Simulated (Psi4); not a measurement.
**SiNH4O (SMILES N[SiH]O): UPBE/6-311+G(d,p)**

Aim: the vertical doublet–quartet gap of SiNH4O at UPBE/6-311+G**, from 2 runs. 

Program for the calculation: Psi4 1.11.

2 further runs of the same task are left out: 2 set aside as unsound or not needed. Runs told in other sessions of the task aren't counted.

## Step 1: The system as given

The species is SiNH4O (7 atoms), meant as a doublet with charge 0. SMILES: `N[SiH]O`. The shape is that of a PBE0-D4/def2-TZVP optimisation. This is one conformer, not always the lowest.

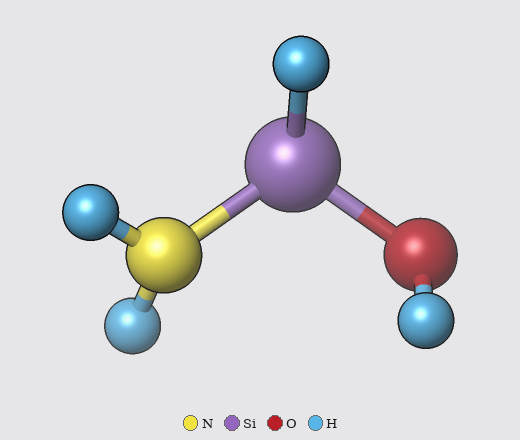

The structure, seen from a chosen angle (nitrogen yellow, silicon purple, oxygen red, hydrogen blue).

## Step 2: Energy and forces at UPBE/6-311+G(d,p)

Contents of job.inp:

```
memory 2200 MB

molecule system {
  0 2
  N     -0.694900     0.548300    -0.575200
  Si     0.293100     0.159000     0.781300
  O      1.622900    -0.672400     0.270300
  H     -0.355900     1.168100    -1.294800
  H     -1.685800     0.673200    -0.432900
  H     -0.599100    -0.661900     1.664700
  H      1.480900    -1.282400    -0.459000
  symmetry c1
}

set {
  basis                6-311+G**
  reference            uks
  puream               true
  e_convergence        1e-09
  d_convergence        1e-08
  scf_type             pk
  dft_radial_points    99
  dft_spherical_points 590
  maxiter              100
}

e, wfn = gradient("pbe", return_wfn=True)
oeprop(wfn, "MULLIKEN_CHARGES", "WIBERG_LOWDIN_INDICES", "LOWDIN_CHARGES", title="PBE")
print_variables()
```

Command:

```bash
$ psi4 job.inp job.out -n 1
```

job.out:

```text
Psi4 1.11 release

gradient() will perform analytic gradient computation.

   => Loading Basis Set <=

    Name: 6-311+G**
    Role: ORBITAL
    Keyword: BASIS

         ---------------------------------------------------------
                                   SCF
                              UKS Reference
                        1 Threads,   2098 MiB Core
         ---------------------------------------------------------

  ==> Geometry <==

    Molecular point group: c1
    Full point group: C1

    Geometry (in Angstrom), charge = 0, multiplicity = 2:

       Center              X                  Y                   Z               Mass
    ------------   -----------------  -----------------  -----------------  -----------------
         N           -1.069999038298     0.527859626059    -0.859060984054    14.003074004430
         SI          -0.081999038298     0.138559626059     0.497439015946    27.976926534650
         O            1.247800961702    -0.692840373941    -0.013560984054    15.994914619570
         H           -0.730999038298     1.147659626059    -1.578660984054     1.007825032230
         H           -2.060899038298     0.652759626059    -0.716760984054     1.007825032230
         H           -0.974199038298    -0.682340373941     1.380839015946     1.007825032230
         H            1.105800961702    -1.302840373941    -0.742860984054     1.007825032230

  Running in c1 symmetry.

  Rotational constants: A =      0.80838  B =      0.24625  C =      0.19927 [cm^-1]
  Rotational constants: A =  24234.56986  B =   7382.40498  C =   5974.09148 [MHz]
  Nuclear repulsion =  111.033668793337753

  Charge       = 0
  Multiplicity = 2
  Electrons    = 33
  Nalpha       = 17
  Nbeta        = 16

  ==> Algorithm <==

  SCF Algorithm Type is PK.
  DIIS enabled.
  MOM disabled.
  Fractional occupation disabled.
  Guess Type is SAD.
  Energy threshold   = 1.00e-09
  Density threshold  = 1.00e-08
  Integral threshold = 1.00e-12

  ==> Primary Basis <==

  Basis Set: 6-311+G**
    Blend: 6-311+G**
    Number of shells: 50
    Number of basis functions: 98
    Number of Cartesian functions: 101
    Spherical Harmonics?: true
    Max angular momentum: 2

  ==> DFT Potential <==

   => LibXC <=

    Version 7.1.2

   => Composite Functional: PBE <=

    PBE GGA Exchange-Correlation Functional

    Deriv               =              1
    GGA                 =           TRUE
    Meta                =          FALSE

    Exchange Hybrid     =          FALSE
    MP2 Hybrid          =          FALSE

   => Exchange Functionals <=

    1.0000     XC_GGA_X_PBE

   => Correlation Functionals <=

    1.0000     XC_GGA_C_PBE

   => LibXC Density Thresholds  <==

    XC_GGA_C_PBE:  1.00E-12
    XC_GGA_X_PBE:  1.00E-15

   => Molecular Quadrature <=

    Radial Scheme          =       TREUTLER
    Pruning Scheme         =           NONE
    Nuclear Scheme         =       TREUTLER

    Blocking Scheme        =         OCTREE
    BS radius alpha        =              1
    Pruning alpha          =              1
    Radial Points          =             99
    Spherical Points       =            590
    Total Points           =         393765
    Total Blocks           =           2844
    Max Points             =            256
    Max Functions          =             98
    Weights Tolerance      =       1.00E-15

  ==> Integral Setup <==

  Using in-core PK algorithm.
   Calculation information:
      Number of atoms:                   7
      Number of AO shells:              50
      Number of primitives:             87
      Number of atomic orbitals:       101
      Number of basis functions:        98

      Integral cutoff                 1.00e-12
      Number of threads:                 1

  Performing in-core PK
  Using 23537052 doubles for integral storage.
  We computed 753689 shell quartets total.
  Whereas there are 813450 unique shell quartets.

  ==> DiskJK: Disk-Based J/K Matrices <==

    J tasked:                  Yes
    K tasked:                   No
    wK tasked:                  No
    Memory [MiB]:              703
    Schwarz Cutoff:          1E-12

  Cached 50.0% of DFT collocation blocks in 0.437 [GiB].

  Minimum eigenvalue in the overlap matrix is 1.7258311376E-03.
  Reciprocal condition number of the overlap matrix is 2.3361925910E-04.
    Using symmetric orthogonalization.

  ==> Pre-Iterations <==

  SCF Guess: Superposition of Atomic Densities via on-the-fly atomic UHF (no occupation information).

   -------------------------
    Irrep   Nso     Nmo
   -------------------------
     A         98      98
   -------------------------
    Total      98      98
   -------------------------

  ==> Iterations <==

                        Total Energy        Delta E     RMS |[F,P]|

   @UKS iter SAD:  -421.15223187908595   -4.21152e+02   0.00000e+00
   @UKS iter   1:  -421.04278827625217    1.09444e-01   1.28897e-02 ADIIS/DIIS
   @UKS iter   2:  -418.30787977867669    2.73491e+00   2.45909e-02 ADIIS/DIIS
   @UKS iter   3:  -421.62303889729384   -3.31516e+00   2.05774e-03 ADIIS/DIIS
   @UKS iter   4:  -421.63607839848487   -1.30395e-02   1.44894e-03 ADIIS/DIIS
   @UKS iter   5:  -421.64134989883939   -5.27150e-03   8.77011e-04 ADIIS/DIIS
   @UKS iter   6:  -421.64460167636020   -3.25178e-03   1.45144e-04 ADIIS/DIIS
   @UKS iter   7:  -421.64469577690812   -9.41005e-05   3.29482e-05 DIIS
   @UKS iter   8:  -421.64470098309141   -5.20618e-06   8.93595e-06 DIIS
   @UKS iter   9:  -421.64470149385647   -5.10765e-07   2.25184e-06 DIIS
   @UKS iter  10:  -421.64470152379306   -2.99366e-08   5.23425e-07 DIIS
   @UKS iter  11:  -421.64470152558539   -1.79233e-09   1.28935e-07 DIIS
   @UKS iter  12:  -421.64470152570203   -1.16643e-10   2.86538e-08 DIIS
   @UKS iter  13:  -421.64470152570664   -4.60432e-12   8.82110e-09 DIIS
  Energy and wave function converged.
[... 8 lines left out ...]
   @Spin Contamination Metric:   1.408080989E-03
   @S^2 Expected:                7.500000000E-01
   @S^2 Observed:                7.514080810E-01
   @S   Expected:                5.000000000E-01
   @S   Observed:                5.000000000E-01
[... 39 lines left out ...]
    Final Occupation by Irrep:
[... 6 lines left out ...]
  @UKS Final Energy:  -421.64470152570664
[... 3 lines left out ...]
    Nuclear Repulsion Energy =            111.0336687933377533
    One-Electron Energy =                -802.5143981158530551
    Two-Electron Energy =                 307.5103008726985081
    DFT Exchange-Correlation Energy =     -37.6742730758897792
    Empirical Dispersion Energy =           0.0000000000000000
    VV10 Nonlocal Energy =                  0.0000000000000000
    Total Energy =                       -421.6447015257066369
[... 23 lines left out ...]
 Dipole X            :          1.7793794           -2.4866306           -0.7072512
 Dipole Y            :          0.3261610           -0.1750498            0.1511113
 Dipole Z            :          0.8787557           -1.5405283           -0.6617726
[... 93 lines left out ...]
    Weights Tolerance      =       1.00E-15
[... 12 lines left out ...]
	total time  =          4 seconds =       0.07 minutes

Properties will be evaluated at   0.000000,   0.000000,   0.000000 [a0]

Properties computed using the PBE density matrix

  Mulliken Charges: (a.u.)
   Center  Symbol    Alpha    Beta     Spin     Total
       1     N     3.90298  3.84752  0.05546 -0.75050
       2    SI     7.20361  6.28553  0.91808  0.51087
       3     O     4.18130  4.25860 -0.07730 -0.43990
       4     H     0.36535  0.36829 -0.00295  0.26636
       5     H     0.36807  0.36930 -0.00124  0.26263
       6     H     0.59441  0.51848  0.07593 -0.11289
       7     H     0.38429  0.35227  0.03201  0.26344

   Total alpha = 17.00000, Total beta = 16.00000, Total charge = -0.00000

  Lowdin Charges: (a.u.)
   Center  Symbol    Alpha    Beta     Spin     Total
       1     N     3.77268  3.65705  0.11563 -0.42973
       2    SI     7.02291  6.30022  0.72269  0.67687
       3     O     4.25136  4.19429  0.05707 -0.44565
       4     H     0.45741  0.45239  0.00501  0.09020
       5     H     0.45703  0.45196  0.00507  0.09101
       6     H     0.57528  0.50432  0.07096 -0.07960
       7     H     0.46334  0.43977  0.02357  0.09689

  Total alpha = 17.00000, Total beta = 16.00000, Total charge =  0.00000

  Wiberg Bond Indices using Orthogonal Lowdin Orbitals:

  Total Bond Index:
  Irrep: 1 Size: 7 x 7

                 1                   2                   3                   4                   5

    1     0.00000000000000     1.32062392108197     0.12659112883139     1.03309405294087     1.03145945638767
    2     1.32062392108197     0.00000000000000     1.30607015167763     0.06030019792380     0.06710343616419
    3     0.12659112883139     1.30607015167763     0.00000000000000     0.00750657020773     0.01060369596084
    4     1.03309405294087     0.06030019792380     0.00750657020773     0.00000000000000     0.04746127617209
    5     1.03145945638767     0.06710343616419     0.01060369596084     0.04746127617209     0.00000000000000
    6     0.07212035444526     0.87367292061441     0.06648624701912     0.01126620617452     0.00502498775220
    7     0.01725044315352     0.08188879310427     1.12988144235634     0.00062174957734     0.00077191126609

                 6                   7

    1     0.07212035444526     0.01725044315352
    2     0.87367292061441     0.08188879310427
    3     0.06648624701912     1.12988144235634
    4     0.01126620617452     0.00062174957734
    5     0.00502498775220     0.00077191126609
    6     0.00000000000000     0.00450836668634
    7     0.00450836668634     0.00000000000000

  Alpha Contribution:
  Irrep: 1 Size: 7 x 7

                 1                   2                   3                   4                   5

    1     0.00000000000000     0.62779067514213     0.06122657920669     0.52133165989594     0.52123143078773
    2     0.62779067514213     0.00000000000000     0.67031984961158     0.03013933432696     0.03352679067321
    3     0.06122657920669     0.67031984961158     0.00000000000000     0.00339952763460     0.00485634523391
    4     0.52133165989594     0.03013933432696     0.00339952763460     0.00000000000000     0.02387453861945
    5     0.52123143078773     0.03352679067321     0.00485634523391     0.02387453861945     0.00000000000000
    6     0.02962580657566     0.45051052716893     0.03078643685751     0.00608473671091     0.00234084451949
    7     0.01051554503991     0.04882665923328     0.56905965134997     0.00041481819036     0.00046764823214

                 6                   7

    1     0.02962580657566     0.01051554503991
    2     0.45051052716893     0.04882665923328
    3     0.03078643685751     0.56905965134997
    4     0.00608473671091     0.00041481819036
    5     0.00234084451949     0.00046764823214
    6     0.00000000000000     0.00183565096835
    7     0.00183565096835     0.00000000000000

  Beta Contribution:
  Irrep: 1 Size: 7 x 7

                 1                   2                   3                   4                   5

    1     0.00000000000000     0.69283324593985     0.06536454962470     0.51176239304492     0.51022802559994
    2     0.69283324593985     0.00000000000000     0.63575030206605     0.03016086359684     0.03357664549098
    3     0.06536454962470     0.63575030206605     0.00000000000000     0.00410704257312     0.00574735072693
    4     0.51176239304492     0.03016086359684     0.00410704257312     0.00000000000000     0.02358673755264
    5     0.51022802559994     0.03357664549098     0.00574735072693     0.02358673755264     0.00000000000000
    6     0.04249454786959     0.42316239344548     0.03569981016161     0.00518146946360     0.00268414323271
    7     0.00673489811361     0.03306213387099     0.56082179100637     0.00020693138699     0.00030426303394

                 6                   7

    1     0.04249454786959     0.00673489811361
    2     0.42316239344548     0.03306213387099
    3     0.03569981016161     0.56082179100637
    4     0.00518146946360     0.00020693138699
    5     0.00268414323271     0.00030426303394
    6     0.00000000000000     0.00267271571798
    7     0.00267271571798     0.00000000000000

  Atomic Valences:

 #  #
 Irrep: 1
      1:    3.601139356840672
      2:    3.709659420566263
      3:    2.647139236053053
      4:    1.160250052996333
      5:    1.162424763703075
      6:    1.033079082691842
      7:    1.234922706143892

  Variable Map:
  ----------------------------------------------------------------------------
  "CURRENT ENERGY"              =>    -421.644701525707
  "CURRENT REFERENCE ENERGY"    =>    -421.644701525707
  "DD SOLVATION ENERGY"         =>       0.000000000000
  "DFT FUNCTIONAL TOTAL ENERGY" =>    -421.644701525707
  "DFT TOTAL ENERGY"            =>    -421.644701525707
  "DFT VV10 ENERGY"             =>       0.000000000000
  "DFT XC ENERGY"               =>     -37.674273075890
  "GRID ELECTRONS ALPHA"        =>      17.000000102456
  "GRID ELECTRONS BETA"         =>      15.999999861431
  "GRID ELECTRONS TOTAL"        =>      32.999999963887
  "NUCLEAR REPULSION ENERGY"    =>     111.033668793338
  "ONE-ELECTRON ENERGY"         =>    -802.514398115853
  "PCM POLARIZATION ENERGY"     =>       0.000000000000
  "PE ENERGY"                   =>       0.000000000000
  "SCF ITERATION ENERGY"        =>    -421.644701525707
  "SCF ITERATIONS"              =>      13.000000000000
  "SCF TOTAL ENERGY"            =>    -421.644701525707
  "TWO-ELECTRON ENERGY"         =>     307.510300872699
  "XC GRID RADIAL POINTS"       =>      99.000000000000
  "XC GRID SPHERICAL POINTS"    =>     590.000000000000
  "XC GRID TOTAL POINTS"        =>  393765.000000000000

  Array Variable Map:
  ----------------------------------------------------------------------------
  "CURRENT DIPOLE"              =>      -0.707251242843 ... -0.661772601510 1 by 3
  "CURRENT GRADIENT"            =>       0.001793090926 ... 0.008278129354 7 by 3
  "DFT TOTAL GRADIENT"          =>       0.001793090926 ... 0.008278129354 7 by 3
  "SCF DIPOLE"                  =>      -0.707251242843 ... -0.661772601510 1 by 3
  "SCF TOTAL ENERGIES"          =>    -421.152231879086 ... -421.644701525707 1 by 14
  "SCF TOTAL GRADIENT"          =>       0.001793090926 ... 0.008278129354 7 by 3

    Psi4 run time: 0:00:21.91
```

Run time: 23 s. Hardware: 1 thread of Intel Xeon 6975P-C (Granite Rapids), shared host; peak memory 0.85 GiB.

(Continued in part 2 of 2.)
